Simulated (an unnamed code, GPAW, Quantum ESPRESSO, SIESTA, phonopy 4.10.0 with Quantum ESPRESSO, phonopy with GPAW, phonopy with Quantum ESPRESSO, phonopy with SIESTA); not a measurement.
# BeBi3 (Pm-3m): zone-centre modes from displaced atoms

Is this structure of BeBi3 (Pm-3m) stable at the zone centre, and do the programs agree?

Main program and level: Quantum ESPRESSO 7.5; DFT LDA, scalar-relativistic, plane waves, JTH PAW pseudopotentials (first level).

The structure was built from a prototype and need not be the compound's stable phase.

## (1) Starting point

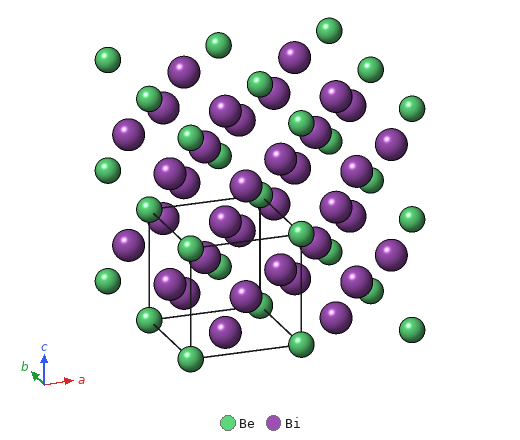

The cell as given, from a free direction (beryllium green, bismuth purple). 2×2×2 cells are drawn. Some periodic images of atoms are drawn too.

Coordinates:

```cif
data_structure
_symmetry_space_group_name_H-M 'Pm-3m'
_symmetry_Int_Tables_number 221
_cell_length_a 4.4457
_cell_length_b 4.4457
_cell_length_c 4.4457
_cell_angle_alpha 90.000
_cell_angle_beta 90.000
_cell_angle_gamma 90.000
_cell_volume 87.86
loop_
_atom_site_label
_atom_site_type_symbol
_atom_site_symmetry_multiplicity
_atom_site_Wyckoff_symbol
_atom_site_fract_x
_atom_site_fract_y
_atom_site_fract_z
_atom_site_occupancy
Be1 Be 1 a 0.00000 0.00000 0.00000 1
Bi1 Bi 3 c 0.50000 0.50000 0.00000 1
```

## (2) A probe with smearing

A cheap run with smearing and empty bands tells whether the crystal has a gap, which sets the smearing width and the k meshes later on.

This step: DFT LDA, scalar-relativistic, plane waves, PAW; PAW set soft_1 (unnamed code).

The input, input.yaml:

```yaml
crystal:
  lattice:
    - [4.44566, 0.0, 0.0]
    - [0.0, 4.44566, 0.0]
    - [0.0, 0.0, 4.44566]
  atoms:
    - { symbol: Be, position: [0.0, 0.0, 0.0] }
    - { symbol: Bi, position: [0.5, 0.5, 0.0] }
    - { symbol: Bi, position: [0.5, 0.0, 0.5] }
    - { symbol: Bi, position: [0.0, 0.5, 0.5] }
kpoints:
  mp_grid: { grid: [4, 4, 4] }
hamiltonian:
  xc: lda
  pseudopotentials: { kind: paw, paw: { folder: soft_1 }, xc_functional: pbe }
scf:
  occupations: { method: gaussian, width: 0.1 }
output:
  forces: true
  stress: true
  eigenvalues: true
```

Launch:

```
$ dft run input.yaml --threads 4 --pin off --max-ram 9216MiB --backend cpu --events-out ev --progress --plain --runs-dir out
```

Numbers of over 12 decimals in the logs are rounded to 6 here.

Log:

```text
Engine: dft, aarch64-unknown-linux-gnu
Pseudopotentials: kind: paw
Pseudopotential: Be, paw, valence charge 2, recommended cutoff 420 eV (normal), soft_1/Be.paw
Pseudopotential: Bi, paw, valence charge 15, recommended cutoff 420 eV (normal), soft_1/Bi.paw
Functional definition: SPW92
  exchange = slater_x
  correlation = pw_c
Crystal: 4 atoms, lattice volume = 87.864 Å³
Basis set: ecut = 420 eV, 1743 PW (Γ)
Bands: 29, of which v1, the nominal top of the filled ones, is band 24 counted from 1 (23 counted from 0)
Symmetry: 48 space group operations
Space group: Pm-3m (ITA 221), of the structure as read, at distance tolerance 4.4e-5 Å
k-points: 10 of 64
Non-local potential: Be, projectors of the file, l = 0: 2, l = 1: 2, l = 2: 1
Non-local potential: Bi, projectors of the file, l = 0: 2, l = 1: 2, l = 2: 2, l = 3: 1
PAW form: soft (Blöchl's): semilocal exchange-correlation on the pseudo side does not see the compensation charge
[...]
Σ components = -36348.479436   (vs F -36348.479436, Δ=0.00e0)
--- Forces (eV/Å), atoms counted from 1 ---
  atom   1  Be    -0.00000000     0.00000000    -0.00000000
  atom   2  Bi     0.00000000    -0.00000000    -0.00000000
  atom   3  Bi     0.00000000    -0.00000000    -0.00000000
  atom   4  Bi     0.00000000    -0.00000000     0.00000000
  max |Σ_I F_I| component: 8.92e-29 eV/Å
--- Stress (GPa, compression-positive) ---
       14.968437       0.000000      -0.000000
       -0.000000      14.968437       0.000000
        0.000000       0.000000      14.968437
  P = ⅓ Tr σ = 14.9684 GPa (149.684 kbar)
--- Band table (eV; the first three rows and the last of 10) ---
  k-point 0: bands = [... 20 lower, 8.6123, 12.2265, 15.1221, 15.1221, 15.1221, 15.7142, 15.7142, 15.7142, ... 1 higher]
  k-point 1: bands = [... 20 lower, 9.8893, 13.6134, 13.6245, 13.6245, 13.7132, 14.3603, 16.0321, 16.0321, ... 1 higher]
  k-point 2: bands = [... 20 lower, 10.7881, 11.8161, 11.8161, 12.7933, 12.9819, 16.7325, 17.2114, 17.2114, ... 1 higher]
  k-point 9: bands = [... 20 lower, 7.9665, 7.9665, 11.2990, 19.0696, 19.0696, 19.6874, 19.6874, 19.6874, ... 1 higher]
[key lines of the parts left out:]
SCF converged after 7 iterations
Free energy (F): -36348.479436 eV
Fermi energy:    13.760747 eV
```

It took 0.99 s on 4 threads of Arm Neoverse V2, shared host; peak memory 0.31 GiB.

Worked out from the results:

```
pressure          : 14.97 GPa
volume per atom   : 21.97 Å³
gap on the k-mesh : 0 eV
```

No gap opens on this mesh, so smearing is kept; the start stands at 15 GPa.

## (3) Relaxing the cell, Quantum ESPRESSO LDA

A level has its own equilibrium cell, which is sought here; levels that aren't relaxed below take the first one's cell. Plane waves with JTH PAW potentials: the basis doesn't move with the atoms and converges with the cutoff.

This step: DFT LDA, scalar-relativistic, plane waves, JTH PAW pseudopotentials (Quantum ESPRESSO 7.5).

The input, relax.py:

```python
import os
import numpy as np
from ase.io import read, write
from ase.calculators.espresso import Espresso, EspressoProfile
from ase.constraints import FixSymmetry
from ase.optimize import BFGS
from ase.filters import FrechetCellFilter

def calculator(label):
    return Espresso(profile=EspressoProfile(command='mpirun -n 4 pw.x -nk 4', pseudo_dir=os.path.abspath('pseudo')), directory=label,
                    pseudopotentials={'Be': 'Be.upf', 'Bi': 'Bi.upf'}, kpts=(10, 10, 10),
                    input_data=dict(ecutwfc=68.0, ecutrho=340.0, occupations='smearing', smearing='fd', degauss=0.00735, conv_thr=1e-10,
                                    mixing_beta=0.7, electron_maxstep=200, tprnfor=True, tstress=True))

atoms = read('POSCAR')
atoms.set_constraint(FixSymmetry(atoms, symprec=1e-3))
atoms.calc = calculator('relax')
opt = BFGS(FrechetCellFilter(atoms), trajectory='relax.traj')
if not opt.run(fmax=0.002, steps=80):
    raise RuntimeError('relaxation not converged')
print('cell', atoms.cell.cellpar().round(4), 'volume per atom', round(atoms.get_volume() / len(atoms), 4))
```

The input, POSCAR:

```
Be Bi
 1.0000000000000000
     4.4456600000000002    0.0000000000000000    0.0000000000000000
     0.0000000000000000    4.4456600000000002    0.0000000000000000
     0.0000000000000000    0.0000000000000000    4.4456600000000002
 Be  Bi 
   1   3
Direct
  0.0000000000000000  0.0000000000000000  0.0000000000000000
  0.5000000000000000  0.5000000000000000  0.0000000000000000
  0.5000000000000000  0.0000000000000000  0.5000000000000000
  0.0000000000000000  0.5000000000000000  0.5000000000000000
```

Launch:

```
$ python relax.py
```

Log:

```text
[clock times left out]
Step          Energy          fmax
BFGS:    0   -36459.671375        2.025124
BFGS:    1   -36459.834574        1.712323
BFGS:    2   -36460.292377        0.256586
BFGS:    3   -36460.305782        0.040695
BFGS:    4   -36460.306313        0.000238
cell [ 4.6976  4.6976  4.6976 90.     90.     90.    ] volume per atom 25.9157
```

Step by step:

```
step  energy less that of the first step (eV)  volume (Å³)
   1                                   0.0000        87.86
   2                                  -0.1632        89.79
   3                                  -0.6210       101.12
   4                                  -0.6344       103.25
   5                                  -0.6349       103.66
```

```
conventional cell, symmetrised  before  after   change
                         a (Å)   4.446  4.698   +5.7 %
                         b (Å)   4.446  4.698   +5.7 %
                         c (Å)   4.446  4.698   +5.7 %
              volume (Å³/atom)   21.97  25.92  +18.0 %
```

The relaxed structure:

```cif
data_structure
_symmetry_space_group_name_H-M 'P 1'
_symmetry_Int_Tables_number 1
_cell_length_a 4.6976
_cell_length_b 4.6976
_cell_length_c 4.6976
_cell_angle_alpha 90.000
_cell_angle_beta 90.000
_cell_angle_gamma 90.000
_cell_volume 103.66
loop_
_atom_site_label
_atom_site_type_symbol
_atom_site_fract_x
_atom_site_fract_y
_atom_site_fract_z
_atom_site_occupancy
Be1 Be 0.00000 0.00000 0.00000 1
Bi2 Bi 0.50000 0.50000 0.00000 1
Bi3 Bi 0.50000 0.00000 0.50000 1
Bi4 Bi 0.00000 0.50000 0.50000 1
```

Worked out from the results:

| Property | Result |
| --- | --- |
| volume per atom | 25.92 Å³ |

The cutoff is raised for this step, since the stress converges more slowly than the forces and a low one would shrink the cell.

## (4) Forces on displaced atoms, Quantum ESPRESSO LDA (own cell)

At the zone centre all cells move alike, so single atoms of the unit cell are moved, by 0.02 Å along the few directions that symmetry leaves unlike.

The input, forces.py:

```python
import os
import numpy as np
from ase.io import read, write
from ase.calculators.espresso import Espresso, EspressoProfile
from glob import glob

def calculator(label):
    return Espresso(profile=EspressoProfile(command='mpirun -n 4 pw.x -nk 4', pseudo_dir=os.path.abspath('pseudo')), directory=label,
                    pseudopotentials={'Be': 'Be.upf', 'Bi': 'Bi.upf'}, kpts=(10, 10, 10),
                    input_data=dict(ecutwfc=50.0, ecutrho=250.0, occupations='smearing', smearing='fd', degauss=0.00735, conv_thr=1e-10,
                                    mixing_beta=0.7, electron_maxstep=200, tprnfor=True, tstress=False))

forces = []
for name in sorted(glob('POSCAR-*')):
    atoms = read(name, format='vasp')
    atoms.calc = calculator(name.replace('POSCAR', 'disp'))
    forces.append(atoms.get_forces())
    print(name, 'energy', round(atoms.get_potential_energy(), 6), 'eV  largest force', round(float(abs(forces[-1]).max()), 5), 'eV/A', flush=True)
np.save('forces.npy', np.array(forces))
```

The input, POSCAR:

```
Be Bi
 1.0000000000000000
     4.6975784999999961    0.0000000000000000    0.0000000000000000
     0.0000000000000000    4.6975784999999961    0.0000000000000000
     0.0000000000000000    0.0000000000000000    4.6975784999999961
 Be  Bi 
   1   3
Direct
  0.0000000000000000  0.0000000000000000  0.0000000000000000
  0.5000000000000000  0.5000000000000000  0.0000000000000000
  0.5000000000000000  0.0000000000000000  0.5000000000000000
  0.0000000000000000  0.5000000000000000  0.5000000000000000
```

The input, displace.py:

```python
import phonopy
from phonopy.interface.calculator import read_crystal_structure, write_supercells_with_displacements

cell, info = read_crystal_structure('POSCAR', interface_mode='vasp')
ph = phonopy.Phonopy(cell, supercell_matrix=[1, 1, 1], primitive_matrix='P')
ph.generate_displacements(distance=0.02)
write_supercells_with_displacements('vasp', ph.supercell, ph.supercells_with_displacements)
ph.save('phonopy_disp.yaml')
print(len(ph.supercells_with_displacements), 'displaced supercells of', len(ph.supercell), 'atoms')
```

Launch:

```
$ python displace.py
$ python forces.py
```

Log:

```text
POSCAR-001 energy -36460.225142 eV  largest force 0.01858 eV/A
POSCAR-002 energy -36460.224532 eV  largest force 0.0559 eV/A
```

The largest force components lie between 0.019 and 0.056 eV/Å. The forces are taken at 50 Ry, well under the cutoff of the relaxation, so they carry a larger basis error.

## (5) From forces to phonons, Quantum ESPRESSO LDA (own cell)

Forces over shifts give the constants, symmetry fills in the rest, and the drift of the forces is removed so that the acoustic modes vanish at Γ.

The input, phonons.py:

```python
import numpy as np
import phonopy

ph = phonopy.load('phonopy_disp.yaml', produce_fc=False, is_nac=False)
f = np.load('forces.npy')
ph.forces = f - f.mean(axis=1, keepdims=True)
ph.produce_force_constants()
ph.symmetrize_force_constants()
ph.run_qpoints([[0, 0, 0]])
print('THz', np.round(ph.qpoints.frequencies[0], 3))
ph.set_irreps([0, 0, 0], degeneracy_tolerance=0.05)
ph.show_irreps()
```

Launch:

```
$ python phonons.py
```

Log:

```text
THz [-5.081 -5.081 -5.081 -1.305 -1.305 -1.305  0.     0.     0.     2.703
  2.703  2.703]

-------------------------------
  Irreducible representations
-------------------------------
q-point: [0. 0. 0.]
Point group: m-3m
Point group at q-point: m-3m

Original rotation matrices:

     1         2         3         4         5         6
 --------  --------  --------  --------  --------  --------
  1  0  0  -1  0  0   0 -1  0   0  1  0  -1  0  0   1  0  0
  0  1  0   0 -1  0   1  0  0  -1  0  0   0 -1  0   0  1  0
  0  0  1   0  0 -1   0  0  1   0  0 -1   0  0  1   0  0 -1

     7         8         9        10        11        12
 --------  --------  --------  --------  --------  --------
  0  1  0   0 -1  0   1  0  0  -1  0  0   0 -1  0   0  1  0
 -1  0  0   1  0  0   0 -1  0   0  1  0  -1  0  0   1  0  0
  0  0  1   0  0 -1   0  0 -1   0  0  1   0  0 -1   0  0  1

    13        14        15        16        17        18
 --------  --------  --------  --------  --------  --------
 -1  0  0   1  0  0   0  1  0   0 -1  0   0  0  1   0  0 -1
  0  1  0   0 -1  0   1  0  0  -1  0  0   1  0  0  -1  0  0
  0  0 -1   0  0  1   0  0 -1   0  0  1   0  1  0   0 -1  0

    19        20        21        22        23        24
 --------  --------  --------  --------  --------  --------
  0  0  1   0  0 -1   0  0  1   0  0 -1   0  0  1   0  0 -1
  0 -1  0   0  1  0  -1  0  0   1  0  0   0  1  0   0 -1  0
  1  0  0  -1  0  0   0 -1  0   0  1  0  -1  0  0   1  0  0

    25        26        27        28        29        30
 --------  --------  --------  --------  --------  --------
  0  0 -1   0  0  1   0  0 -1   0  0  1   0  0 -1   0  0  1
  1  0  0  -1  0  0   0 -1  0   0  1  0  -1  0  0   1  0  0
  0 -1  0   0  1  0  -1  0  0   1  0  0   0  1  0   0 -1  0

    31        32        33        34        35        36
 --------  --------  --------  --------  --------  --------
  0  0 -1   0  0  1   0  1  0   0 -1  0   1  0  0  -1  0  0
[...]
37        38        39        40        41        42
 --------  --------  --------  --------  --------  --------
[...]
43        44        45        46        47        48
 --------  --------  --------  --------  --------  --------
[...]
Transformation matrix:

 1.000  0.000  0.000
 0.000  1.000  0.000
 0.000  0.000  1.000

Rotation matrices after transformation matrix:

     E         i        C4        S4       C4^2       sgh
 --------  --------  --------  --------  --------  --------
[...]
C4        S4       C4^2       sgh       C2        sgd
 --------  --------  --------  --------  --------  --------
[...]
C4^2       sgh       C2        sgd       C3        S6
 --------  --------  --------  --------  --------  --------
[...]
C2        sgd       C3        S6        C4        S4
 --------  --------  --------  --------  --------  --------
[...]
C3        S6        C2        sgd       C3        S6
 --------  --------  --------  --------  --------  --------
[...]
C4        S4        C3        S6        C4        S4
 --------  --------  --------  --------  --------  --------
[...]
0  1  0   0 -1  0   0  0  1   0  0 -1   0  0  1   0  0 -1
  1  0  0  -1  0  0   1  0  0  -1  0  0   0 -1  0   0  1  0

    C3        S6        C2        sgd       C3        S6
 --------  --------  --------  --------  --------  --------
  0 -1  0   0  1  0  -1  0  0   1  0  0   0 -1  0   0  1  0
  0  0  1   0  0 -1   0  0  1   0  0 -1   0  0 -1   0  0  1
 -1  0  0   1  0  0   0  1  0   0 -1  0   1  0  0  -1  0  0

    C2        sgd       C3        S6        C4        S4
 --------  --------  --------  --------  --------  --------
 -1  0  0   1  0  0   0  1  0   0 -1  0   1  0  0  -1  0  0
  0  0 -1   0  0  1   0  0 -1   0  0  1   0  0 -1   0  0  1
  0 -1  0   0  1  0  -1  0  0   1  0  0   0  1  0   0 -1  0

Character table:

  1 (  -5.081): T1u
    ( 3,   0.0) ( 3, 180.0) ( 1,   0.0) ( 1, 180.0) ( 1, 180.0) ( 1,   0.0)
    ( 1,   0.0) ( 1, 180.0) ( 1, 180.0) ( 1,   0.0) ( 1, 180.0) ( 1,   0.0)
    ( 1, 180.0) ( 1,   0.0) ( 1, 180.0) ( 1,   0.0) ( 0,   0.0) ( 0,   0.0)
    ( 1, 180.0) ( 1,   0.0) ( 0,   0.0) ( 0,   0.0) ( 1,   0.0) ( 1, 180.0)
    ( 0,   0.0) ( 0,   0.0) ( 1, 180.0) ( 1,   0.0) ( 0,   0.0) ( 0,   0.0)
    ( 1,   0.0) ( 1, 180.0) ( 0,   0.0) ( 0,   0.0) ( 1,   0.0) ( 1, 180.0)
    ( 0,   0.0) ( 0,   0.0) ( 1, 180.0) ( 1,   0.0) ( 0,   0.0) ( 0,   0.0)
    ( 1, 180.0) ( 1,   0.0) ( 0,   0.0) ( 0,   0.0) ( 1,   0.0) ( 1, 180.0)

  4 (  -1.305): T2u
    ( 3,   0.0) ( 3, 180.0) ( 1, 180.0) ( 1,   0.0) ( 1, 180.0) ( 1,   0.0)
    ( 1, 180.0) ( 1,   0.0) ( 1, 180.0) ( 1,   0.0) ( 1,   0.0) ( 1, 180.0)
    ( 1, 180.0) ( 1,   0.0) ( 1,   0.0) ( 1, 180.0) ( 0,   0.0) ( 0,   0.0)
    ( 1,   0.0) ( 1, 180.0) ( 0,   0.0) ( 0,   0.0) ( 1, 180.0) ( 1,   0.0)
    ( 0,   0.0) ( 0,   0.0) ( 1,   0.0) ( 1, 180.0) ( 0,   0.0) ( 0,   0.0)
    ( 1, 180.0) ( 1,   0.0) ( 0,   0.0) ( 0,   0.0) ( 1, 180.0) ( 1,   0.0)
    ( 0,   0.0) ( 0,   0.0) ( 1,   0.0) ( 1, 180.0) ( 0,   0.0) ( 0,   0.0)
    ( 1,   0.0) ( 1, 180.0) ( 0,   0.0) ( 0,   0.0) ( 1, 180.0) ( 1,   0.0)

  7 (  -0.000): T1u
[...]
10 (   2.703): T1u
    ( 3,   0.0) ( 3, 180.0) ( 1,   0.0) ( 1, 180.0) ( 1, 180.0) ( 1,   0.0)
    ( 1,   0.0) ( 1, 180.0) ( 1, 180.0) ( 1,   0.0) ( 1, 180.0) ( 1,   0.0)
    ( 1, 180.0) ( 1,   0.0) ( 1, 180.0) ( 1,   0.0) ( 0,   0.0) ( 0,   0.0)
    ( 1, 180.0) ( 1,   0.0) ( 0,   0.0) ( 0,   0.0) ( 1,   0.0) ( 1, 180.0)
    ( 0,   0.0) ( 0,   0.0) ( 1, 180.0) ( 1,   0.0) ( 0,   0.0) ( 0,   0.0)
    ( 1,   0.0) ( 1, 180.0) ( 0,   0.0) ( 0,   0.0) ( 1,   0.0) ( 1, 180.0)
    ( 0,   0.0) ( 0,   0.0) ( 1, 180.0) ( 1,   0.0) ( 0,   0.0) ( 0,   0.0)
    ( 1, 180.0) ( 1,   0.0) ( 0,   0.0) ( 0,   0.0) ( 1,   0.0) ( 1, 180.0)
```

Numbers from this step:

| Property | Result |
| --- | --- |
| highest optical zone-centre mode (no LO-TO term) | 90.18 cm⁻¹ |
| lowest optical zone-centre mode | -169.5 cm⁻¹ |

No LO-TO term; unit eigenvectors of the mass-weighted matrix. Modes at Γ, with each element's share of the kinetic energy (negative means imaginary):

```
mode  frequency (cm⁻¹)  symmetry  Be %  Bi %
   1            -169.5       T1u    98     2
   2            -169.5       T1u    98     2
   3            -169.5       T1u    98     2
   4             -43.5       T2u     0   100
   5             -43.5       T2u     0   100
   6             -43.5       T2u     0   100
   7               0.0       T1u     1    99
   8               0.0       T1u     1    99
   9               0.0       T1u     1    99
  10              90.2       T1u     0   100
  11              90.2       T1u     0   100
  12              90.2       T1u     0   100
```

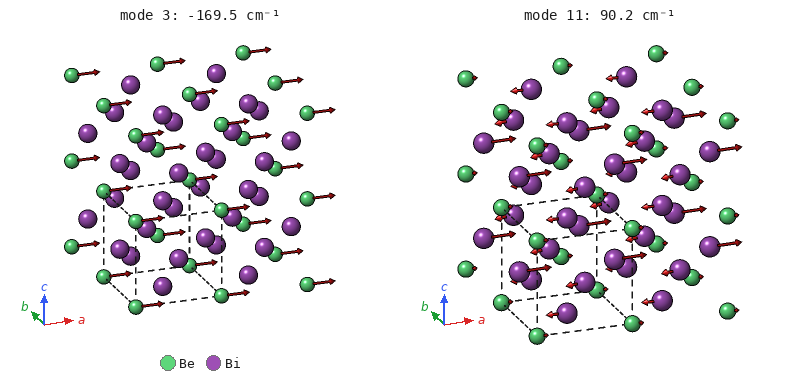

Displacement patterns of modes 3 and 11 at Γ; arrows are exaggerated. 2×2×2 cells are drawn. Some periodic images of atoms are drawn too.

The lowest optical mode at Γ is imaginary, 169i cm⁻¹.

## (6) Forces on displaced atoms, SIESTA LDA DZP

Strictly confined atomic orbitals (DZP) keep the basis small; forces then carry an error of the basis and a ripple from the real-space grid.

This step: DFT LDA, numerical atomic orbitals (DZP), PseudoDojo norm-conserving pseudopotentials converted to PSML (SIESTA 5.4.2).

The input, forces.py:

```python
import os
import numpy as np
from ase.io import read, write
from ase.units import Rydberg
from ase.calculators.siesta import Siesta
from ase.calculators.siesta.parameters import Species
from glob import glob

def calculator(label):
    return Siesta(label='siesta', directory=label, command='mpirun -n 4 siesta < PREFIX.fdf > PREFIX.out', xc='PW92', basis_set='DZP',
                  energy_shift=0.01 * Rydberg, mesh_cutoff=800 * Rydberg, spin='non-polarized', pseudo_path=os.path.abspath('pseudo'), symlink_pseudos=True,
                  species=[Species(symbol=e, basis_set='DZP', pseudopotential=e + '.psml') for e in ['Be', 'Bi']],
                  fdf_arguments={'kgrid.MonkhorstPack': ['10 0 0 0.0', '0 10 0 0.0', '0 0 10 0.0'], 'SCF.DM.Tolerance': 1e-6, 'MaxSCFIterations': 200, 'SCF.MustConverge': True,
                                 'ElectronicTemperature': '0.1 eV', 'SCF.Mixer.Weight': 0.2, 'SCF.Mixer.History': 8, 'Diag.ParallelOverK': True, 'PAO.Polarization.NonPerturbative': True,
                                 'Grid.CellSampling': ['0.5 0.5 0.0', '0.5 0.0 0.5', '0.0 0.5 0.5']})

forces = []
for name in sorted(glob('POSCAR-*')):
    atoms = read(name, format='vasp')
    atoms.calc = calculator(name.replace('POSCAR', 'disp'))
    forces.append(atoms.get_forces())
    print(name, 'energy', round(atoms.get_potential_energy(), 6), 'eV  largest force', round(float(abs(forces[-1]).max()), 5), 'eV/A', flush=True)
np.save('forces.npy', np.array(forces))
```

POSCAR is that of step 4.

displace.py is that of step 4.

Launch:

```
$ python displace.py
$ python forces.py
```

Log:

```text
POSCAR-001 energy -7057.478887 eV  largest force 0.02776 eV/A
POSCAR-002 energy -7057.47805 eV  largest force 0.07696 eV/A
```

Worked out from the results:

```
net force left over, by displaced cell : 4.20e-4, 3.00e-5 eV/Å
```

The largest force components lie between 0.028 and 0.077 eV/Å.

(Continued in part 2 of 2.)

[Host names and launcher messages were left out of these logs when they were recorded.]

[Logs are printed without paths, hosts, clocks, repeated set-up lines and the standing remarks that a program may print on its own settings, such as how far it seeks lower states.]

[Hosts, paths, dates, database ids (printed as entryN), source tags and the programs' standing remarks are cut or masked in the printed files.]
